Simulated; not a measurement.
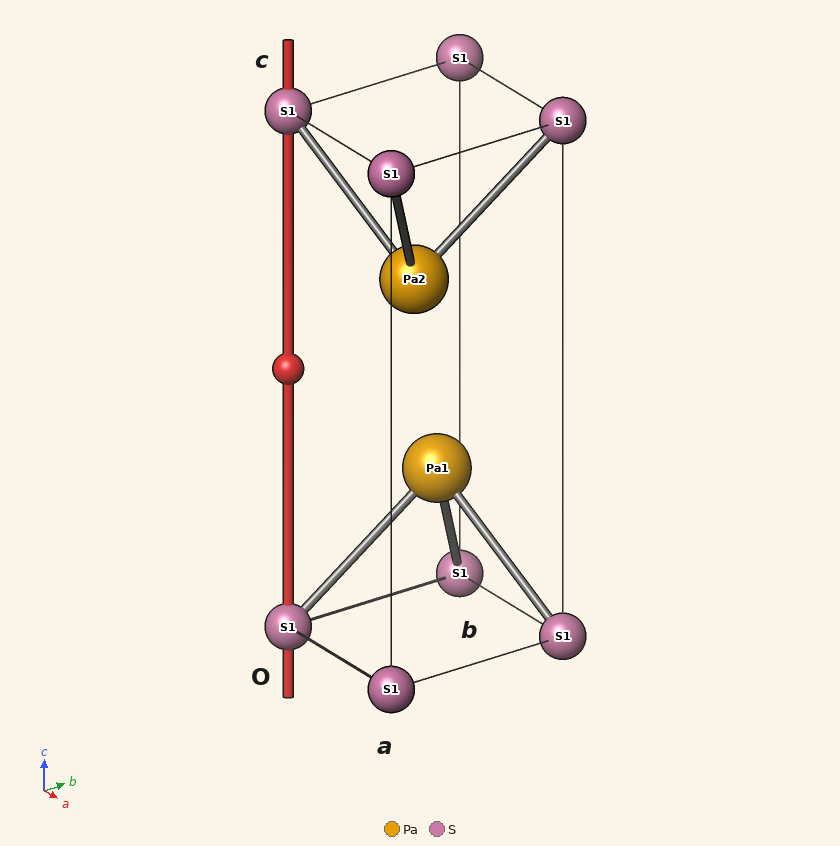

The coloured rod is the axis of a symmetry operation of the crystal, the small sphere its inversion point. Crystal: Pa2S, the end point of a relaxation at fixed volume with the program, DFT PBEsol, scalar-relativistic, plane waves, PAW; the starting structure was generated, so it need not be a known form of this composition. Symmetry computed with spglib at a tolerance of 0.002 Å; standard conventional cell.

a = 3.429 Å, b = 3.429 Å, c = 6.574 Å, α = 90.00°, β = 90.00°, γ = 120.00°.

```json
{"atom": "Pa1", "x": "0.3333", "y": "0.6667", "z": "0.2795"}
{"atom": "Pa2", "x": "0.6667", "y": "0.3333", "z": "0.7205"}
{"atom": "S1", "x": "0.0000", "y": "0.0000", "z": "0.0000"}
```

Take the operation x, y, z → x−y, x, −z+1.

Question: What kind of operation is it, and where does it lie?

Answer: It is a −3 rotoinversion axis with its inversion point at (0, 0, 1/2), along [0 0 1].

Question: Onto which atom does it carry each atom (up to whole multiples of a, b and c)?

Answer: Pa1 → Pa2, Pa2 → Pa1, S1 → S1.

A run of the PBEsol fixed-volume relaxation behind this (3 atoms in its input) took 35 s (wall time) on 4 threads (processor not recorded). The program was a development build.
